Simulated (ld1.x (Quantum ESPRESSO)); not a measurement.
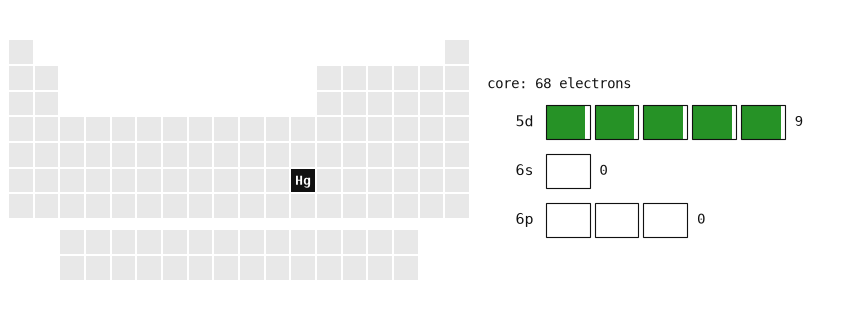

Left, the place of mercury in the periodic table; right, the valence shells of the reference configuration: a box for each of the 2l + 1 orbitals, shaded by the share of the shell that is filled, with the electron count at the right.

**Hg: pseudopotential generation (part 1 of 2)**

- system: mercury (Hg, Z = 80), core [Xe] 4f14, reference valence 5d9 6s0 6p0 (an ion of charge +3), valence charge 12.
- method: PAW potential, BLYP, fully relativistic, made with ld1.x (Quantum ESPRESSO) 7.5

### The input
```
 &input
   title='Hg', zed=80., rel=2, dft='BLYP', iswitch=3,
   config='[Xe] 4f14 5d9 6s0 6p0', rel_dist='average',
   nld=5, rlderiv=3.10, eminld=-5.0, emaxld=5.0, deld=0.02
 /
 &inputp
   pseudotype=3, lpaw=.true., tm=.true., lloc=-1, rcloc=2.15,
   nlcc=.true.,
   which_augfun='GAUSS', rmatch_augfun=1.35,
   file_pseudopw='Hg.UPF', file_wfcaegen='ae.wfc', file_wfcncgen='nc.wfc', file_beta='beta', file_chi='chi', file_wfcusgen='us.wfc'
 /
6
6S  1  0   0.00   0.00  1.70  2.25  0.0
6S  1  0   0.00  -1.65  1.70  2.25  0.0
6P  2  1   0.00   0.00  2.60  2.85  0.0
6P  2  1   0.00   0.35  2.60  2.85  0.0
5D  3  2   9.00   0.00  1.35  1.70  0.0
5D  3  2   0.00  -2.75  1.35  1.70  0.0
 &test
   configts(1)='5d9 6s0 6p0'
 /
```

### Input of the test run
```
 &input
   title='Hg', zed=80., rel=2, dft='BLYP', iswitch=2,
   config='[Xe] 4f14 5d9 6s0 6p0', rel_dist='average'
 /
 &test
   file_pseudo='Hg.UPF', nconf=8,
   configts(1)='5d9 6s0 6p0',
   configts(2)='5d10 6s2 6p0',
   configts(3)='5d10 6s1 6p0',
   configts(4)='5d10 6s0 6p0',
   configts(5)='5d10 6s1 6p1',
   configts(6)='5d9 6s2 6p1',
   configts(7)='5d10 6s1.5 6p0',
   configts(8)='5d9 6s2 6p0'
 /
```

Hardware: 1 CPU thread, shared host.

Launched with:
```bash
ld1.x < Hg.in > Hg.out
```

### Output
```
     Program LD1 v.7.5
     --------------------------- All-electron run ----------------------------

     Hg
     dirac relativistic calculation

     atomic number is 80.00
     dft =BLYP   lsd =0 sic =0 latt =0  beta=0.20 tr2=1.0E-14
     Exchange-correlation= BLYP
                           (   1   3   1   3   0   0   0)
     mesh =1279 r(mesh) =  98.78773 a.u. xmin = -7.00 dx = 0.01250
     1 Ry =  13.60569312 eV, c = 137.03599908

     n l j   nl                  e(Ry)          e(Ha)          e(eV)
     Spin orbit split results
     1 0 0.5 1S 1( 2.00)     -6107.0535     -3053.5268    -83090.6961
     2 0 0.5 2S 1( 2.00)     -1083.5431      -541.7716    -14742.3553
     2 1 0.5 2P 1( 2.00)     -1039.5606      -519.7803    -14143.9428
     2 1 1.5 2P 1( 4.00)      -896.3373      -448.1686    -12195.2899
     3 0 0.5 3S 1( 2.00)      -259.0083      -129.5041     -3523.9868
     3 1 0.5 3P 1( 2.00)      -239.2356      -119.6178     -3254.9661
     3 1 1.5 3P 1( 4.00)      -207.5121      -103.7560     -2823.3454
     4 0 0.5 4S 1( 2.00)       -58.8962       -29.4481      -801.3243
     4 1 0.5 4P 1( 2.00)       -50.4265       -25.2132      -686.0874
     4 1 1.5 4P 1( 4.00)       -42.7631       -21.3816      -581.8221
     3 2 1.5 3D 1( 4.00)      -174.8411       -87.4205     -2378.8343
     3 2 2.5 3D 1( 6.00)      -168.0450       -84.0225     -2286.3688
     5 0 0.5 5S 1( 2.00)       -11.1735        -5.5867      -152.0226
     5 1 0.5 5P 1( 2.00)        -8.3705        -4.1853      -113.8869
     5 1 1.5 5P 1( 4.00)        -7.0098        -3.5049       -95.3735
     4 2 1.5 4D 1( 4.00)       -28.9391       -14.4696      -393.7372
     4 2 2.5 4D 1( 6.00)       -27.5109       -13.7555      -374.3055
     4 3 2.5 4F 1( 6.00)        -9.7192        -4.8596      -132.2367
     4 3 3.5 4F 1( 8.00)        -9.4108        -4.7054      -128.0411
     5 2 1.5 5D 1( 3.60)        -3.2016        -1.6008       -43.5596
     5 2 2.5 5D 1( 5.40)        -3.0496        -1.5248       -41.4919
     6 0 0.5 6S 1( 0.00)        -2.5227        -1.2614       -34.3234
     6 1 0.5 6P 1( 0.00)        -1.9137        -0.9569       -26.0373
     6 1 1.5 6P 1( 0.00)        -1.7483        -0.8742       -23.7874
     Averaged results
     1 0     1S 1( 2.00)     -6107.0535     -3053.5268    -83090.6961
     2 0     2S 1( 2.00)     -1083.5431      -541.7716    -14742.3553
     2 1     2P 1( 6.00)      -944.0784      -472.0392    -12844.8409
     3 0     3S 1( 2.00)      -259.0083      -129.5041     -3523.9868
     3 1     3P 1( 6.00)      -218.0866      -109.0433     -2967.2189
     4 0     4S 1( 2.00)       -58.8962       -29.4481      -801.3243
     4 1     4P 1( 6.00)       -45.3176       -22.6588      -616.5772
     3 2     3D 1(10.00)      -170.7634       -85.3817     -2323.3550
     5 0     5S 1( 2.00)       -11.1735        -5.5867      -152.0226
     5 1     5P 1( 6.00)        -7.4634        -3.7317      -101.5446
     4 2     4D 1(10.00)       -28.0822       -14.0411      -382.0781
     4 3     4F 1(14.00)        -9.5430        -4.7715      -129.8392
     5 2     5D 1( 9.00)        -3.1104        -1.5552       -42.3190
     6 0     6S 1( 0.00)        -2.5227        -1.2614       -34.3234
     6 1     6P 1( 0.00)        -1.8035        -0.9017       -24.5374

     final scf error:  7.3E-15 reached in  36 iterations

     Etot =  -39321.629831 Ry,  -19660.814916 Ha, -534998.028577 eV

     Ekin =   45388.306126 Ry,   22694.153063 Ha,  617539.364527 eV
     Encl =  -99033.541262 Ry,  -49516.770631 Ha,-1347419.971296 eV
     Eh   =   15071.052238 Ry,    7535.526119 Ha,  205052.111795 eV
     Exc  =    -747.446934 Ry,    -373.723467 Ha,  -10169.533604 eV

     normalization and overlap integrals

     s(1S/1S) =  1.000000  <r> =   0.0166  <r2> =    0.0004  r(max) =   0.0102
     s(2S/2S) =  1.000000  <r> =   0.0692  <r2> =    0.0057  r(max) =   0.0589
     s(2P/2P) =  1.000000  <r> =   0.0569  <r2> =    0.0041  r(max) =   0.0442
     s(2P/2P) =  1.000000  <r> =   0.0656  <r2> =    0.0052  r(max) =   0.0513
     s(3S/3S) =  1.000000  <r> =   0.1801  <r2> =    0.0372  r(max) =   0.1662
     s(3P/3P) =  1.000000  <r> =   0.1704  <r2> =    0.0339  r(max) =   0.1561
     s(3P/3P) =  1.000000  <r> =   0.1863  <r2> =    0.0403  r(max) =   0.1704
     s(4S/4S) =  1.000000  <r> =   0.3990  <r2> =    0.1799  r(max) =   0.3746
     s(4P/4P) =  1.000000  <r> =   0.4011  <r2> =    0.1832  r(max) =   0.3746
     s(4P/4P) =  1.000000  <r> =   0.4353  <r2> =    0.2155  r(max) =   0.4037
     s(3D/3D) =  1.000000  <r> =   0.1621  <r2> =    0.0309  r(max) =   0.1327
     s(3D/3D) =  1.000000  <r> =   0.1670  <r2> =    0.0326  r(max) =   0.1378
     s(5S/5S) =  1.000000  <r> =   0.9001  <r2> =    0.9086  r(max) =   0.8232
     s(5P/5P) =  1.000000  <r> =   0.9677  <r2> =    1.0569  r(max) =   0.8763
     s(5P/5P) =  1.000000  <r> =   1.0613  <r2> =    1.2719  r(max) =   0.9565
     s(4D/4D) =  1.000000  <r> =   0.4425  <r2> =    0.2264  r(max) =   0.3987
     s(4D/4D) =  1.000000  <r> =   0.4536  <r2> =    0.2377  r(max) =   0.4088
     s(4F/4F) =  1.000000  <r> =   0.4791  <r2> =    0.2770  r(max) =   0.3653
     s(4F/4F) =  1.000000  <r> =   0.4858  <r2> =    0.2848  r(max) =   0.3699
     s(5D/5D) =  1.000000  <r> =   1.3643  <r2> =    2.1559  r(max) =   1.1252
     s(5D/5D) =  1.000000  <r> =   1.4099  <r2> =    2.3034  r(max) =   1.1682
     s(6S/6S) =  1.000000  <r> =   2.2397  <r2> =    5.6017  r(max) =   1.9997
     s(6P/6P) =  1.000000  <r> =   2.5943  <r2> =    7.5260  r(max) =   2.3233
     s(6P/6P) =  1.000000  <r> =   2.8087  <r2> =    8.8007  r(max) =   2.5357

     ------------------------ End of All-electron run ------------------------

     --------------------- Generating PAW atomic setup --------------------

      Generating local potential from pseudized AE potential:
      Matching radius rcloc =   2.1500

      Local pseudo, rcloc= 2.155 Estimated cut-off energy=     4.96 Ry

      Computing core charge for nlcc:

       r > 0.98 : true rho core
       r < 0.98 : rho core = a sin(br)/r    a=  23.13  b=   2.54

      Integrated core pseudo-charge :  13.71

     Fully relativistic calculation: |psi|^2

     Wfc 6S LC norm =  0.99989084 SC norm =  0.00010807 missing  0.00000108
     Speed at rcutus      0.694 a.u.,  v/c =  0.005065,  (v/c)^2 =  0.00002565

     Wfc 6P LC norm =  0.99991913 SC norm =  0.00008037 missing  0.00000050
     Speed at rcutus      0.510 a.u.,  v/c =  0.003720,  (v/c)^2 =  0.00001384

     Wfc 6P LC norm =  0.99992945 SC norm =  0.00006707 missing  0.00000349
     Speed at rcutus      0.596 a.u.,  v/c =  0.004353,  (v/c)^2 =  0.00001894

     Wfc 5D LC norm =  0.99972202 SC norm =  0.00027796 missing  0.00000002
     Speed at rcutus      0.933 a.u.,  v/c =  0.006809,  (v/c)^2 =  0.00004636

     Wfc 5D LC norm =  0.99973925 SC norm =  0.00026058 missing  0.00000017
     Speed at rcutus      1.001 a.u.,  v/c =  0.007302,  (v/c)^2 =  0.00005333
      Wfc-us  6S rcutus= 2.266  Estimated cut-off energy=     9.17 Ry
      Wfc-us  6S rcutus= 2.266  Estimated cut-off energy=    10.78 Ry
      Wfc-us  6P rcutus= 2.838  Estimated cut-off energy=     9.83 Ry
      Wfc-us  6P rcutus= 2.838  Estimated cut-off energy=     9.61 Ry
      Wfc-us  6P rcutus= 2.838  Estimated cut-off energy=    17.87 Ry
      Wfc-us  6P rcutus= 2.838  Estimated cut-off energy=    16.01 Ry
      Wfc-us  5D rcutus= 1.721  Estimated cut-off energy=    39.68 Ry
      Wfc-us  5D rcutus= 1.721  Estimated cut-off energy=    39.50 Ry
      Wfc-us  5D rcutus= 1.721  Estimated cut-off energy=    41.85 Ry
      Wfc-us  5D rcutus= 1.721  Estimated cut-off energy=    40.73 Ry

     Required augmentation: GAUSS   radius:    1.350000
     Message from routine us2paw:
     GAUSS augmentation functions are ususally harder than BESSEL; use BESSEL instead unless you have discontinuity in local potential

     Estimated PAW energy = -808.993848 Ryd

     The PAW screened D coefficients
     2.88174     2.18653     0.00000     0.00000     0.00000     0.00000
     0.00000     0.00000     0.00000     0.00000
     2.18653     1.66343     0.00000     0.00000     0.00000     0.00000
     0.00000     0.00000     0.00000     0.00000
     0.00000     0.00000     1.51907     0.00000     1.43829     0.00000
     0.00000     0.00000     0.00000     0.00000
     0.00000     0.00000     0.00000     1.21328     0.00000     1.21197
     0.00000     0.00000     0.00000     0.00000
     0.00000     0.00000     1.43829     0.00000     1.46703     0.00000
     0.00000     0.00000     0.00000     0.00000
     0.00000     0.00000     0.00000     1.21197     0.00000     1.29142
     0.00000     0.00000     0.00000     0.00000
     0.00000     0.00000     0.00000     0.00000     0.00000     0.00000
    -2.33873     0.00000    -1.36465     0.00000
     0.00000     0.00000     0.00000     0.00000     0.00000     0.00000
     0.00000    -2.06615     0.00000    -1.21344
     0.00000     0.00000     0.00000     0.00000     0.00000     0.00000
    -1.36465     0.00000    -0.79593     0.00000
     0.00000     0.00000     0.00000     0.00000     0.00000     0.00000
     0.00000    -1.21344     0.00000    -0.71240

     The PAW descreened D coefficients (US)
     0.02373     0.00522     0.00000     0.00000     0.00000     0.00000
     0.00000     0.00000     0.00000     0.00000
     0.00522    -0.00233     0.00000     0.00000     0.00000     0.00000
     0.00000     0.00000     0.00000     0.00000
     0.00000     0.00000    -0.94217     0.00000    -0.81988     0.00000
     0.00000     0.00000     0.00000     0.00000
     0.00000     0.00000     0.00000    -0.65997     0.00000    -0.62567
     0.00000     0.00000     0.00000     0.00000
     0.00000     0.00000    -0.81988     0.00000    -0.77261     0.00000
     0.00000     0.00000     0.00000     0.00000
     0.00000     0.00000     0.00000    -0.62567     0.00000    -0.57520
     0.00000     0.00000     0.00000     0.00000
     0.00000     0.00000     0.00000     0.00000     0.00000     0.00000
    -1.06452     0.00000    -0.58357     0.00000
     0.00000     0.00000     0.00000     0.00000     0.00000     0.00000
     0.00000    -1.10031     0.00000    -0.62277
     0.00000     0.00000     0.00000     0.00000     0.00000     0.00000
    -0.58357     0.00000    -0.31773     0.00000
     0.00000     0.00000     0.00000     0.00000     0.00000     0.00000
     0.00000    -0.62277     0.00000    -0.35167

     ------------------- End of pseudopotential generation -------------------

     --------------------------- All-electron run ----------------------------

     Hg
     dirac relativistic calculation

     atomic number is 80.00
     dft = SLA  LYP  B88  BLYP   lsd =0 sic =0 latt =0  beta=0.20 tr2=1.0E-14
     Exchange-correlation=  SLA  LYP  B88  BLYP
                           (   1   3   1   3   0   0   0)
     mesh =1279 r(mesh) =  98.78773 a.u. xmin = -7.00 dx = 0.01250
     1 Ry =  13.60569312 eV, c = 137.03599908

     n l j   nl                  e(Ry)          e(Ha)          e(eV)
     Spin orbit split results
     1 0 0.5 1S 1( 2.00)     -6107.0535     -3053.5268    -83090.6961
     2 0 0.5 2S 1( 2.00)     -1083.5431      -541.7716    -14742.3553
     2 1 0.5 2P 1( 2.00)     -1039.5606      -519.7803    -14143.9428
     2 1 1.5 2P 1( 4.00)      -896.3373      -448.1686    -12195.2899
     3 0 0.5 3S 1( 2.00)      -259.0083      -129.5041     -3523.9868
     3 1 0.5 3P 1( 2.00)      -239.2356      -119.6178     -3254.9661
     3 1 1.5 3P 1( 4.00)      -207.5121      -103.7560     -2823.3454
     4 0 0.5 4S 1( 2.00)       -58.8962       -29.4481      -801.3243
     4 1 0.5 4P 1( 2.00)       -50.4265       -25.2132      -686.0874
     4 1 1.5 4P 1( 4.00)       -42.7631       -21.3816      -581.8221
     3 2 1.5 3D 1( 4.00)      -174.8411       -87.4205     -2378.8343
     3 2 2.5 3D 1( 6.00)      -168.0450       -84.0225     -2286.3688
     5 0 0.5 5S 1( 2.00)       -11.1735        -5.5867      -152.0226
     5 1 0.5 5P 1( 2.00)        -8.3705        -4.1853      -113.8869
     5 1 1.5 5P 1( 4.00)        -7.0098        -3.5049       -95.3735
     4 2 1.5 4D 1( 4.00)       -28.9391       -14.4696      -393.7372
     4 2 2.5 4D 1( 6.00)       -27.5109       -13.7555      -374.3055
     4 3 2.5 4F 1( 6.00)        -9.7192        -4.8596      -132.2367
     4 3 3.5 4F 1( 8.00)        -9.4108        -4.7054      -128.0411
     5 2 1.5 5D 1( 3.60)        -3.2016        -1.6008       -43.5596
     5 2 2.5 5D 1( 5.40)        -3.0496        -1.5248       -41.4919
     6 0 0.5 6S 1( 0.00)        -2.5227        -1.2614       -34.3234
     6 1 0.5 6P 1( 0.00)        -1.9137        -0.9569       -26.0373
     6 1 1.5 6P 1( 0.00)        -1.7483        -0.8742       -23.7874
     Averaged results
     1 0     1S 1( 2.00)     -6107.0535     -3053.5268    -83090.6961
     2 0     2S 1( 2.00)     -1083.5431      -541.7716    -14742.3553
     2 1     2P 1( 6.00)      -944.0784      -472.0392    -12844.8409
     3 0     3S 1( 2.00)      -259.0083      -129.5041     -3523.9868
     3 1     3P 1( 6.00)      -218.0866      -109.0433     -2967.2189
     4 0     4S 1( 2.00)       -58.8962       -29.4481      -801.3243
     4 1     4P 1( 6.00)       -45.3176       -22.6588      -616.5772
     3 2     3D 1(10.00)      -170.7634       -85.3817     -2323.3550
     5 0     5S 1( 2.00)       -11.1735        -5.5867      -152.0226
     5 1     5P 1( 6.00)        -7.4634        -3.7317      -101.5446
     4 2     4D 1(10.00)       -28.0822       -14.0411      -382.0781
     4 3     4F 1(14.00)        -9.5430        -4.7715      -129.8392
     5 2     5D 1( 9.00)        -3.1104        -1.5552       -42.3190
     6 0     6S 1( 0.00)        -2.5227        -1.2614       -34.3234
     6 1     6P 1( 0.00)        -1.8035        -0.9017       -24.5374

     final scf error:  7.3E-15 reached in  36 iterations

     Etot =  -39321.629831 Ry,  -19660.814916 Ha, -534998.028577 eV

     Ekin =   45388.306126 Ry,   22694.153063 Ha,  617539.364527 eV
     Encl =  -99033.541262 Ry,  -49516.770631 Ha,-1347419.971296 eV
     Eh   =   15071.052238 Ry,    7535.526119 Ha,  205052.111795 eV
     Exc  =    -747.446934 Ry,    -373.723467 Ha,  -10169.533604 eV

     normalization and overlap integrals

     s(1S/1S) =  1.000000  <r> =   0.0166  <r2> =    0.0004  r(max) =   0.0102
     s(2S/2S) =  1.000000  <r> =   0.0692  <r2> =    0.0057  r(max) =   0.0589
     s(2P/2P) =  1.000000  <r> =   0.0569  <r2> =    0.0041  r(max) =   0.0442
     s(2P/2P) =  1.000000  <r> =   0.0656  <r2> =    0.0052  r(max) =   0.0513
     s(3S/3S) =  1.000000  <r> =   0.1801  <r2> =    0.0372  r(max) =   0.1662
     s(3P/3P) =  1.000000  <r> =   0.1704  <r2> =    0.0339  r(max) =   0.1561
     s(3P/3P) =  1.000000  <r> =   0.1863  <r2> =    0.0403  r(max) =   0.1704
     s(4S/4S) =  1.000000  <r> =   0.3990  <r2> =    0.1799  r(max) =   0.3746
     s(4P/4P) =  1.000000  <r> =   0.4011  <r2> =    0.1832  r(max) =   0.3746
     s(4P/4P) =  1.000000  <r> =   0.4353  <r2> =    0.2155  r(max) =   0.4037
     s(3D/3D) =  1.000000  <r> =   0.1621  <r2> =    0.0309  r(max) =   0.1327
     s(3D/3D) =  1.000000  <r> =   0.1670  <r2> =    0.0326  r(max) =   0.1378
     s(5S/5S) =  1.000000  <r> =   0.9001  <r2> =    0.9086  r(max) =   0.8232
     s(5P/5P) =  1.000000  <r> =   0.9677  <r2> =    1.0569  r(max) =   0.8763
     s(5P/5P) =  1.000000  <r> =   1.0613  <r2> =    1.2719  r(max) =   0.9565
     s(4D/4D) =  1.000000  <r> =   0.4425  <r2> =    0.2264  r(max) =   0.3987
     s(4D/4D) =  1.000000  <r> =   0.4536  <r2> =    0.2377  r(max) =   0.4088
     s(4F/4F) =  1.000000  <r> =   0.4791  <r2> =    0.2770  r(max) =   0.3653
     s(4F/4F) =  1.000000  <r> =   0.4858  <r2> =    0.2848  r(max) =   0.3699
     s(5D/5D) =  1.000000  <r> =   1.3643  <r2> =    2.1559  r(max) =   1.1252
     s(5D/5D) =  1.000000  <r> =   1.4099  <r2> =    2.3034  r(max) =   1.1682
     s(6S/6S) =  1.000000  <r> =   2.2397  <r2> =    5.6017  r(max) =   1.9997
     s(6P/6P) =  1.000000  <r> =   2.5943  <r2> =    7.5260  r(max) =   2.3233
     s(6P/6P) =  1.000000  <r> =   2.8087  <r2> =    8.8007  r(max) =   2.5357

     ------------------------ End of All-electron run ------------------------

     Computing logarithmic derivative in   3.11660
     Computing logarithmic derivative in   3.11660
     Computing the partial wave expansion
     R is outside the sphere for l=    0 j= 0.50
     R is outside the sphere for l=    0 j= 0.50
     R is outside the sphere for l=    1 j= 0.50
     R is outside the sphere for l=    1 j= 0.50
     R is outside the sphere for l=    1 j= 1.50
     R is outside the sphere for l=    1 j= 1.50
     R is outside the sphere for l=    2 j= 1.50
     R is outside the sphere for l=    2 j= 1.50
     R is outside the sphere for l=    2 j= 2.50
     R is outside the sphere for l=    2 j= 2.50

     ---------------------- Testing the pseudopotential ----------------------

     Hg
     dirac relativistic calculation

     atomic number is 80.00   valence charge is 12.00
     dft = SLA  LYP  B88  BLYP   lsd =0 sic =0 latt =0  beta=0.20 tr2=1.0E-14
     mesh =1279 r(mesh) =  98.78773 xmin = -7.00 dx = 0.01250

     n l  j  nl             e AE (Ry)       e PS (Ry)    De AE-PS (Ry)
     3 2 1.5 5D   1( 3.60)       -3.20157       -3.20158        0.00001
     3 2 2.5 5D   1( 5.40)       -3.04960       -3.04961        0.00001
     1 0 0.5 6S   1( 0.00)       -2.52272       -2.52273        0.00001
     2 1 0.5 6P   1( 0.00)       -1.91371       -1.91371        0.00000
     2 1 1.5 6P   1( 0.00)       -1.74834       -1.74835        0.00000

     eps = 6.8E-16  iter =  4

     Etot =  -39321.629831 Ry,  -19660.814916 Ha, -534998.028577 eV
     Etotps =  -808.993862 Ry,    -404.496931 Ha,  -11006.922223 eV

     Ekin =     184.142887 Ry,      92.071443 Ha,    2505.391611 eV
     Encl =    -298.279500 Ry,    -149.139750 Ha,   -4058.299346 eV
     Ehrt =      52.589646 Ry,      26.294823 Ha,     715.518580 eV
     Ecxc =    -747.446894 Ry,    -373.723447 Ha,  -10169.533068 eV
     (Ecc =     -25.910902 Ry,     -12.955451 Ha,    -352.535784 eV)

     ---------------------- End of pseudopotential test ----------------------
```

### Output of the test run (extracts)
```
     ---------------------- Testing the pseudopotential ----------------------

     Hg
     dirac relativistic calculation

     atomic number is 80.00   valence charge is 12.00
     dft =SLA  LYP  B88  BLYP   lsd =0 sic =0 latt =0  beta=0.20 tr2=1.0E-14
     mesh =1279 r(mesh) =  98.78773 xmin = -7.00 dx = 0.01250

     n l  j  nl             e AE (Ry)       e PS (Ry)    De AE-PS (Ry)
     3 2 1.5 5D   1( 3.60)       -3.20157       -3.20158        0.00001
     3 2 2.5 5D   1( 5.40)       -3.04960       -3.04961        0.00001
     1 0 0.5 6S   1( 0.00)       -2.52272       -2.52273        0.00001
     2 1 0.5 6P   1( 0.00)       -1.91371       -1.91371        0.00000
     2 1 1.5 6P   1( 0.00)       -1.74834       -1.74835        0.00000

     eps = 2.9E-15  iter =  4

     Etot =  -39321.629831 Ry,  -19660.814916 Ha, -534998.028578 eV
     Etotps =  -808.993862 Ry,    -404.496931 Ha,  -11006.922227 eV

     Ekin =     184.142887 Ry,      92.071443 Ha,    2505.391610 eV
     Encl =    -298.279501 Ry,    -149.139750 Ha,   -4058.299350 eV
     Ehrt =      52.589646 Ry,      26.294823 Ha,     715.518581 eV
     Ecxc =    -747.446894 Ry,    -373.723447 Ha,  -10169.533069 eV
     (Ecc =     -25.910902 Ry,     -12.955451 Ha,    -352.535784 eV)

     ---------------------- End of pseudopotential test ----------------------
```

(Continued in part 2.) Outcome of the run: generated, with a spurious state above the valence levels.

The calculation behind this needed 4.2 s (wall time) on one thread (processor not recorded).
